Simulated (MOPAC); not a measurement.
# C3H6BN (SMILES CBCC#N), step by step

We compute a geometry optimisation (singlet C3H6BN, PM6-DH+), then vibrational wavenumbers (singlet C3H6BN, PM6-DH+), then the charge distribution (singlet C3H6BN, PM6-DH+), then a single-point energy (triplet C3H6BN, PM6-DH+), then a geometry optimisation (triplet C3H6BN, PM6-DH+) of C3H6BN. 

Program for the calculation: MOPAC 23.2.5.

6 further runs of the same task are left out: 6 set aside as unsound or not needed.

**1. The system as given**

C3H6BN has 11 atoms, charge 0, and is taken as a singlet. As SMILES, `CBCC#N`. All atoms were displaced at random from a relaxed shape. The run starts from this shape.

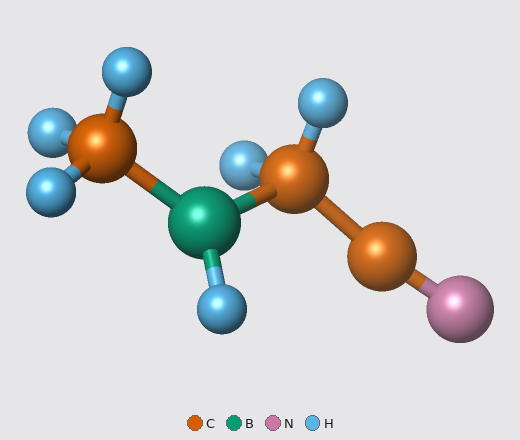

The structure, seen from a chosen angle (carbon orange, boron teal, nitrogen pink, hydrogen blue).

**2. A geometry optimisation at PM6-DH+ (COSMO water) (run 1)**

c3h6bn.mop reads:

```
PM6-DH+ EPS=78.4 EF PRECISE CYCLES=300 GNORM=0.1 THREADS=1 AUX(PRECISION=6)
C3H6BN, PM6-DH+

C     0.000000  0    0.000000  0    0.000000  0   0   0   0
B     1.551550  1    0.000000  0    0.000000  0   1   0   0
C     1.577916  1  119.443110  1    0.000000  0   2   1   0
C     1.431212  1  114.493240  1 -177.504150  1   3   2   1
N     1.153743  1  151.045030  1  175.648420  1   4   2   1
H     1.104502  1  108.472980  1 -178.371480  1   1   2   3
H     1.002459  1  107.081240  1  122.924850  1   1   6   2
H     1.053577  1  108.695900  1 -115.257310  1   1   7   6
H     1.211201  1  121.178910  1 -124.080580  1   2   1   7
H     1.123500  1  108.620270  1 -114.836420  1   3   4   2
H     1.018345  1  107.370440  1  122.484540  1   3  10   4
```

Command:

```
$ mopac c3h6bn.mop
```

c3h6bn.out:

```text
MOPAC v23.2.5
PM6-DH+ CALCULATION RESULTS
[...]
 *  GNORM      - EXIT WHEN GRADIENT NORM DROPS BELOW 0.100
[...]
           Empirical Formula: C3 H6 N B  =    11 atoms
      MOLECULAR POINT GROUP   :   Cs
[...]
 CYCLE:     1 TIME:   0.012 TIME LEFT:  2.00D  GRAD.:    95.902 HEAT:  19.76784
[...]
 CYCLE:    55 TIME:   0.008 TIME LEFT:  2.00D  GRAD.:     0.094 HEAT:  11.38531
[...]
     SCF FIELD WAS ACHIEVED
[...]
          FINAL HEAT OF FORMATION =         11.38531 KCAL/MOL =      47.63612 KJ/MOL
          VAN DER WAALS AREA      =        121.99 SQUARE ANGSTROMS
          DIELECTRIC ENERGY       =         -0.45151 EV
          COSMO AREA              =        121.99 SQUARE ANGSTROMS
          COSMO VOLUME            =        106.77 CUBIC ANGSTROMS
          GRADIENT NORM           =          0.09360          =       0.02822 PER ATOM
          IONIZATION POTENTIAL    =         11.087188 EV
          HOMO LUMO ENERGIES (EV) =        -11.087  0.395
          NO. OF FILLED LEVELS    =         13
          MOLECULAR WEIGHT        =         66.8971         POINT GROUP:  Cs
[...]
                             CARTESIAN COORDINATES
   1    C        0.000000000     0.000000000     0.000000000
   2    B        1.559924007     0.000000000     0.000000000
   3    C        2.316805995     1.395640266     0.000000000
   4    C        3.730988497     1.211177518    -0.025466242
   5    N        4.880984499     1.043773125    -0.046859478
   6    H       -0.348716406    -0.550086822    -0.881381696
   7    H       -0.457126396     0.988483387    -0.003022874
   8    H       -0.349196013    -0.546252487     0.883559185
   9    H        2.183721414    -1.004801147     0.001285266
  10    H        1.947675175     1.990915909    -0.868766281
  11    H        1.975492753     1.966770457     0.896977906
           Empirical Formula: C3 H6 N B  =    11 atoms
[...]
              NET ATOMIC CHARGES AND DIPOLE CONTRIBUTIONS
  ATOM NO.   TYPE          CHARGE      No. of ELECS.   s-Pop       p-Pop
    1          C          -0.646588        4.6466     1.09663     3.54995
    2          B           0.301277        2.6987     1.07228     1.62644
    3          C          -0.510490        4.5105     1.09427     3.41622
    4          C           0.267579        3.7324     1.12611     2.60631
    5          N          -0.440606        5.4406     1.81728     3.62333
    6          H           0.184489        0.8155     0.81551
    7          H           0.166949        0.8331     0.83305
    8          H           0.184389        0.8156     0.81561
    9          H           0.037222        0.9628     0.96278
   10          H           0.226469        0.7735     0.77353
   11          H           0.229311        0.7707     0.77069
 DIPOLE           X         Y         Z       TOTAL
 POINT-CHG.    -5.258    -0.101     0.109     5.260
 HYBRID        -0.694     0.684     0.010     0.974
 SUM           -5.952     0.583     0.118     5.981
[...]
 * JOB ENDED NORMALLY *
[...]
```

Run time: 0.48 s. Hardware: 1 thread of Arm Neoverse N1, shared host.

Steps, from the record of the run:

```
step  energy from the first frame kept (eV)
   0                                 0.0000
   3                                -0.3242
   6                                -0.3472
   9                                -0.3507
  12                                -0.3507
  15                                -0.3507
  18                                -0.3510
  21                                -0.3511
  24                                -0.3516
  27                                -0.3513
  30                                -0.3520
  33                                -0.3526
  36                                -0.3587
  39                                -0.3625
  42                                -0.3628
  45                                -0.3633
  48                                -0.3632
  51                                -0.3634
  54                                -0.3635
```

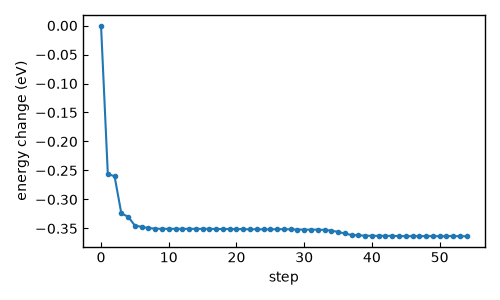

Energy along the run.

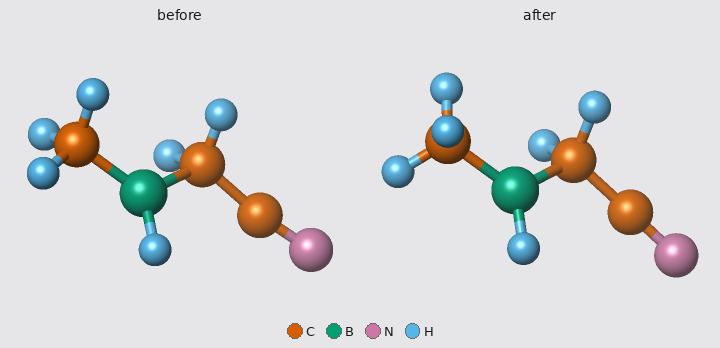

Before and after, at one scale.

After the run. Bond lengths: C1–B2 1.560 Å, B2–C3 1.588 Å, C3–C4 1.426 Å, C4–N5 1.162 Å, C1–H6 1.096 Å, C1–H7 1.089 Å, C1–H8 1.096 Å, B2–H9 1.183 Å, C3–H10 1.116 Å, C3–H11 1.117 Å. Some angles: C1–B2–C3 118.5°, B2–C3–C4 111.0°, C3–C4–N5 179.1°, C1–B2–H9 121.8°, C3–B2–H9 119.7°, B2–C1–H6 108.6°, B2–C1–H7 114.8°, B2–C1–H8 108.6°, B2–C3–H10 108.1°, B2–C3–H11 107.7°.

**3. Vibrational wavenumbers at PM6-DH+ (COSMO water) (run 2)**

c3h6bn.mop reads:

```
PM6-DH+ THERMO(200,400,100) EPS=78.4 PRECISE FORCE SINGLET AUX(PRECISION=6) THREADS=1
PM6-DH+ frequencies

C      0.000000 +1     0.000000 +1     0.000000 +1
B      1.559924 +1     0.000000 +1     0.000000 +1
C      2.316806 +1     1.395640 +1     0.000000 +1
C      3.730988 +1     1.211178 +1    -0.025466 +1
N      4.880984 +1     1.043773 +1    -0.046859 +1
H     -0.348716 +1    -0.550087 +1    -0.881382 +1
H     -0.457126 +1     0.988483 +1    -0.003023 +1
H     -0.349196 +1    -0.546252 +1     0.883559 +1
H      2.183721 +1    -1.004801 +1     0.001285 +1
H      1.947675 +1     1.990916 +1    -0.868766 +1
H      1.975493 +1     1.966770 +1     0.896978 +1
```

Command:

```
$ mopac c3h6bn.mop
```

c3h6bn.out:

```text
MOPAC v23.2.5
PM6-DH+ CALCULATION RESULTS
[...]
           Empirical Formula: C3 H6 N B  =    11 atoms
      MOLECULAR POINT GROUP   :   Cs
[...]
 DIPOLE           X         Y         Z       TOTAL
 POINT-CHG.    -5.258    -0.101     0.109     5.260
 HYBRID        -0.694     0.684     0.010     0.974
 SUM           -5.952     0.583     0.118     5.981
          GRADIENT NORM =   0.18582
[...]
         ENERGY IS NOT MEANINGFULL. ZERO POINT ENERGY PRINTED
[...]
 FREQUENCY          -156.52         C  1 -- H  8         +31.8% (-99.9%)      0.1%
[...]
 FREQUENCY            78.64         C  1 -- B  2         +24.7% (609.7%)      0.0%
[...]
 FREQUENCY          2687.61         C  1 -- H  7         +59.6% ( 79.5%)     99.2%
[...]
 FREQUENCY          2709.39         C  3 -- H 11         +48.8% ( 68.6%)     96.5%
[...]
 FREQUENCY          2771.67         C  1 -- H  7         +39.5% ( 60.4%)     97.5%
[...]
 FREQUENCY          2913.88         B  2 -- H  9         +97.4% ( 99.8%)    100.0%
[...]
   TEMP. (K)   PARTITION FUNCTION   H.O.F.    ENTHALPY  HEAT CAPACITY ENTROPY
                                   KCAL/MOL   CAL/MOLE    CAL/K/MOL  CAL/K/MOL
 298.00  VIB.     0.2081D+02                  2249.1443    15.7904    13.5799
         ROT.     0.8039D+05                   888.2803     2.9808    25.4256
         INT.     0.1673D+07                  3137.4246    18.7712    39.0055
         TRA.     0.5290D+27                  1480.4672     4.9680    38.5174
         TOT.                       11.385    4617.8918    23.7392    77.5229
 200.00  VIB.     0.6091D+01                   979.4535    10.1759     8.4878
         ROT.     0.4420D+05                   596.1613     2.9808    24.2369
[...]
           FORCE CONSTANT IN CARTESIAN COORDINATES (Millidynes/A)
    ATOM   CHEMICAL       X               Y               Z
   NUMBER   SYMBOL  FORCE CONSTANT  FORCE CONSTANT  FORCE CONSTANT
      1       C        6.594782        5.984185        5.381174
      2       B        7.342647        7.008489        1.972718
      3       C        8.414836        5.881099        5.248716
      4       C       23.886696        2.305502        1.893399
      5       N       19.061538        0.776059        0.377737
      6       H        0.870020        1.330672        2.783543
      7       H        1.202949        3.481917        0.511040
      8       H        0.824281        1.388075        2.771879
      9       H        1.697754        3.511557        0.222944
     10       H        1.049554        1.428470        2.520219
[...]
 * JOB ENDED NORMALLY *
[...]
```

Run time: 1 s. Hardware: 1 thread of Arm Neoverse N1, shared host.

**4. Energy and one-electron properties at PM6-DH+ (COSMO water) (run 3)**

c3h6bn.mop reads:

```
esp charge=0 pi 1scf eps=78.4 density pm6-dh+ threads=1 aux(precision=6)
PM6-DH+ properties

C 0.000000 1 0.000000 1 0.000000 1
B 1.559924 1 0.000000 1 0.000000 1
C 2.316806 1 1.395640 1 0.000000 1
C 3.730988 1 1.211178 1 -0.025466 1
N 4.880984 1 1.043773 1 -0.046859 1
H -0.348716 1 -0.550087 1 -0.881382 1
H -0.457126 1 0.988483 1 -0.003023 1
H -0.349196 1 -0.546252 1 0.883559 1
H 2.183721 1 -1.004801 1 0.001285 1
H 1.947675 1 1.990916 1 -0.868766 1
H 1.975493 1 1.966770 1 0.896978 1
```

Command:

```
$ mopac c3h6bn.mop
```

c3h6bn.out:

```text
MOPAC v23.2.5
PM6-DH+ CALCULATION RESULTS
[...]
           Empirical Formula: C3 H6 N B  =    11 atoms
      MOLECULAR POINT GROUP   :   Cs
[...]
     SCF FIELD WAS ACHIEVED
[...]
          FINAL HEAT OF FORMATION =         11.38531 KCAL/MOL =      47.63612 KJ/MOL
          VAN DER WAALS AREA      =        121.99 SQUARE ANGSTROMS
          DIELECTRIC ENERGY       =         -0.45152 EV
          COSMO AREA              =        121.99 SQUARE ANGSTROMS
          COSMO VOLUME            =        106.77 CUBIC ANGSTROMS
          IONIZATION POTENTIAL    =         11.087198 EV
          HOMO LUMO ENERGIES (EV) =        -11.087  0.395
          NO. OF FILLED LEVELS    =         13
          MOLECULAR WEIGHT        =         66.8971         POINT GROUP:  Cs
[...]
                             CARTESIAN COORDINATES
   1    C        0.000000000     0.000000000     0.000000000
   2    B        1.559924000     0.000000000     0.000000000
   3    C        2.316806000     1.395640000     0.000000000
   4    C        3.730988000     1.211178000    -0.025466000
   5    N        4.880984000     1.043773000    -0.046859000
   6    H       -0.348716000    -0.550087000    -0.881382000
   7    H       -0.457126000     0.988483000    -0.003023000
   8    H       -0.349196000    -0.546252000     0.883559000
   9    H        2.183721000    -1.004801000     0.001285000
  10    H        1.947675000     1.990916000    -0.868766000
  11    H        1.975493000     1.966770000     0.896978000
           Empirical Formula: C3 H6 N B  =    11 atoms
[...]
              NET ATOMIC CHARGES AND DIPOLE CONTRIBUTIONS
  ATOM NO.   TYPE          CHARGE      No. of ELECS.   s-Pop       p-Pop
    1          C          -0.646574        4.6466     1.09663     3.54994
    2          B           0.301258        2.6987     1.07229     1.62646
    3          C          -0.510476        4.5105     1.09427     3.41621
    4          C           0.267575        3.7324     1.12611     2.60631
    5          N          -0.440607        5.4406     1.81728     3.62333
    6          H           0.184487        0.8155     0.81551
    7          H           0.166947        0.8331     0.83305
    8          H           0.184387        0.8156     0.81561
    9          H           0.037225        0.9628     0.96278
   10          H           0.226468        0.7735     0.77353
   11          H           0.229310        0.7707     0.77069
 DIPOLE           X         Y         Z       TOTAL
 POINT-CHG.    -5.258    -0.101     0.109     5.260
 HYBRID        -0.694     0.684     0.010     0.974
 SUM           -5.952     0.583     0.118     5.981
[...]
 * JOB ENDED NORMALLY *
[...]
```

Wall time 0.12 s (1 thread of Arm Neoverse N1, shared host).

Atomic charges (e):

```
atom  program's own     ESP
  C1         -0.647  -1.144
  B2         +0.301  +0.636
  C3         -0.510  -0.681
  C4         +0.268  +0.307
  N5         -0.441  -0.477
  H6         +0.184  +0.297
  H7         +0.167  +0.289
  H8         +0.184  +0.297
  H9         +0.037  -0.084
 H10         +0.226  +0.278
 H11         +0.229  +0.281
```

(Continued in part 2 of 2.)
